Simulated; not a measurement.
# Calculations on SiPH₆OF

## 1. Relaxation

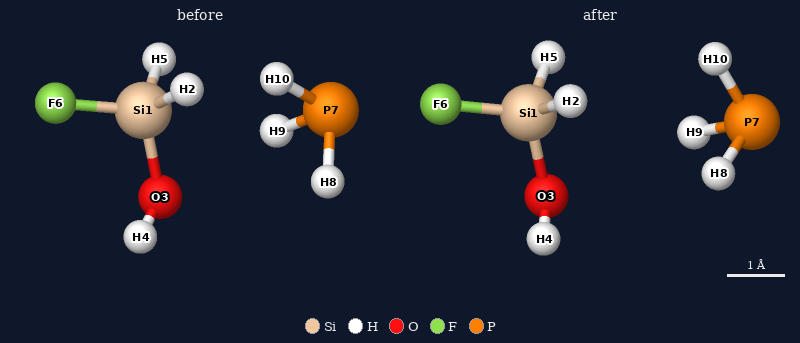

The structure of SiPH6OF before (left) and after (right) a relaxation, at one scale.

The picture is a ball-and-stick view, seen at a tilt.

The run was meant to prepare an end point of a later path (reaction) calculation, from a guessed geometry; whether the relaxed structure still is that end point isn't judged here.

The calculation used RKS r2SCAN-D4/6-31G*. (no spin polarisation; force threshold 0.03 eV/Å; at most 50 steps)

What changed between the two?

The energy falls by 0.240 eV in 13 accepted moves (15 points after the start). Largest force component: 0.45 eV/Å at the start, 0.0075 eV/Å at the end. The line search rejected the trial steps at points 4, 6 of the run, counted from 0. The forces were under the threshold at step 7 (counted from 0), but the run went on from there. H10 moves most after the best rigid fit: 0.86 Å. By element the largest moves are H 0.86 Å, P 0.44 Å, Si 0.28 Å, F 0.27 Å, O 0.26 Å. Among the contacts that change: Si1–H2 1.469 → 1.487 Å, Si1–F6 1.614 → 1.609 Å. Bond angles that change, for instance: O3–Si1–H5 107.8° → 105.7°, O3–Si1–F6 109.0° → 111.1°. Among other motions, groups turn about Si1–O3 by about 25°.

## 2. Relaxation

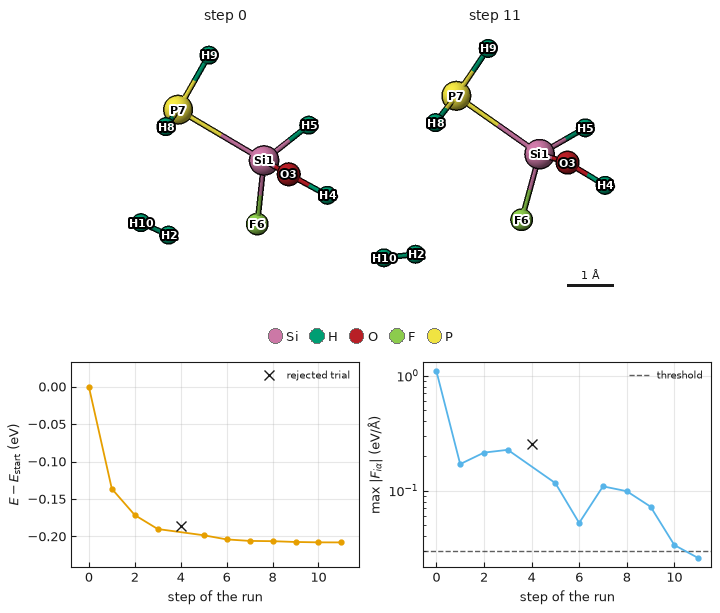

First and last geometry of a relaxation of SiPH6OF, with the history of the run. The picture is a ball-and-stick view, seen face on.

The run was meant to prepare an end point of a later path (reaction) calculation, from a guessed geometry; whether the relaxed structure still is that end point isn't judged here.

The calculation used an electronic-structure code, RKS r2SCAN-D4/6-31G*. Settings: no spin polarisation; force threshold 0.03 eV/Å; at most 50 steps.

Read the history and describe the run.

It converged. Over 10 accepted moves (11 points after the start) the energy falls by 0.208 eV. Largest force component: 1.1 eV/Å at the start, 0.026 eV/Å at the end. The line search rejected the trial step at point 4 of the run, counted from 0. H10 moves most after the best rigid fit: 0.97 Å. By element the largest moves are H 0.97 Å, P 0.37 Å, O 0.34 Å, F 0.25 Å, Si 0.20 Å. Among the contacts that change: Si1–P7 2.200 → 2.240 Å, H2–H10 0.707 → 0.743 Å. Among the angles between lasting bonds that change: F6–Si1–P7 112.7° → 109.2°, H5–Si1–F6 104.1° → 106.1°. Among other motions, groups turn about Si1–P7 by about 20°. Cost: 35 s on 2 threads of Arm Neoverse V2 (shared host), peak memory 0.16 GiB.

| step | E − E(0), eV | largest force component, eV/Å | note |
| --- | --- | --- | --- |
| 0 | 0.0000 | 1.0968 |  |
| 1 | -0.1363 | 0.1700 |  |
| 2 | -0.1715 | 0.2140 |  |
| 3 | -0.1901 | 0.2263 |  |
| 4 | -0.1858 | 0.2563 | rejected |
| 5 | -0.1984 | 0.1161 |  |
| 6 | -0.2040 | 0.0523 |  |
| 7 | -0.2060 | 0.1088 |  |
| 8 | -0.2064 | 0.0988 |  |
| 9 | -0.2074 | 0.0724 |  |
| 10 | -0.2079 | 0.0335 |  |
| 11 | -0.2080 | 0.0259 |  |

## 3. Path

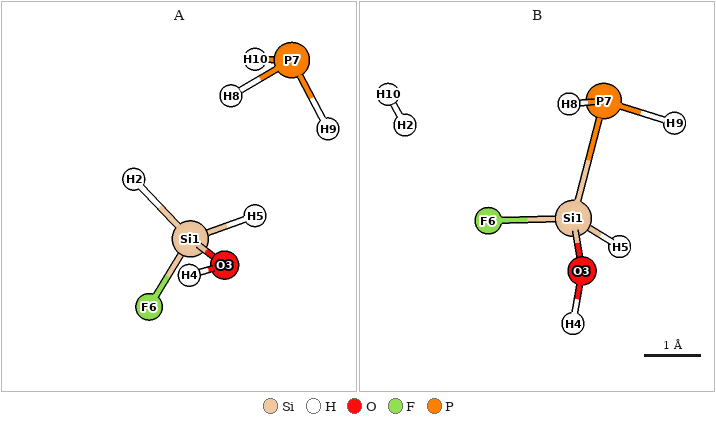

The two relaxed end points of a path for SiPH₆OF, made up at the start of SiH$_{3}$OF and PH$_{3}$. Style: ball-and-stick. Shown from a free direction.

Method: RKS r2SCAN-D4/6-31G*.

Set-up: 9 movable images; climbing image; force threshold 0.03 eV/Å; iteration limit 60.

Start:
```xyz
10

Si   -0.1187   -0.3970   -0.1317
H     0.0103   -0.6347    1.3306
O     1.3530   -0.3328   -0.8707
H     1.9792   -1.0379   -0.6577
H    -0.7840    0.8822   -0.4541
F    -1.0058   -1.6085   -0.7101
P     1.9345    2.7207    1.4625
H     2.4273    1.3882    1.5626
H     1.6424    2.5794    0.0772
H     0.6188    2.3376    1.8542
```

End:
```xyz
10

Si    0.4528    0.4567   -0.5562
H    -0.1755   -0.0265    2.8618
O     1.7827   -0.4853   -0.8288
H     1.6345   -1.3122   -1.3112
H    -0.2798    0.7516   -1.8181
F    -0.5883   -0.3350    0.3920
P     1.0840    2.3495    0.4623
H     2.0447    1.6918    1.2834
H     2.0332    2.6444   -0.5598
H     0.0688    0.1621    3.5373
```

**What barrier does the band find between them, and by what path?**

Forward barrier 59.7 kcal/mol, backward barrier 60.7 kcal/mol, with image 4 at the top; the reaction energy is −1.1 kcal/mol. Breaking: P7–H10 (1.43 → 1.87 at the top → 3.91 Å), Si1–H2 (1.49 → 1.70 at the top → 3.51 Å). Forming: H2–H10 (3.08 → 0.98 at the top → 0.74 Å), Si1–P7 (4.06 → 2.59 at the top → 2.24 Å). The band converged in 16 iterations, with a climbing image at the top. At the top, the vibrational analysis gives one imaginary mode (1174i cm⁻¹), as a transition state must have.

Energies of the converged images:

```
image  path (Å)  E (kcal/mol)
    0      0.00           0.0
    1      0.70           0.5
    2      1.40           3.9
    3      2.10          21.8
    4      2.80          59.7
    5      3.48          35.3
    6      4.15          15.3
    7      4.83           4.1
    8      5.50           0.0
    9      6.17          -1.0
   10      6.85          -1.1
```

The geometry at the top of the path:

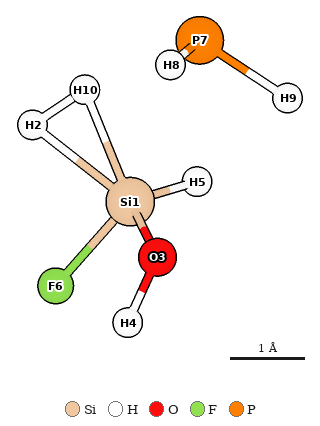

Limits of the set-up: the start holds two separate molecules, 3.0 Å apart at their closest, whose relative position is a soft coordinate.

The run took 6.5 min on 2 threads of Arm Neoverse V2, with other jobs on the host, peak memory 0.14 GiB.
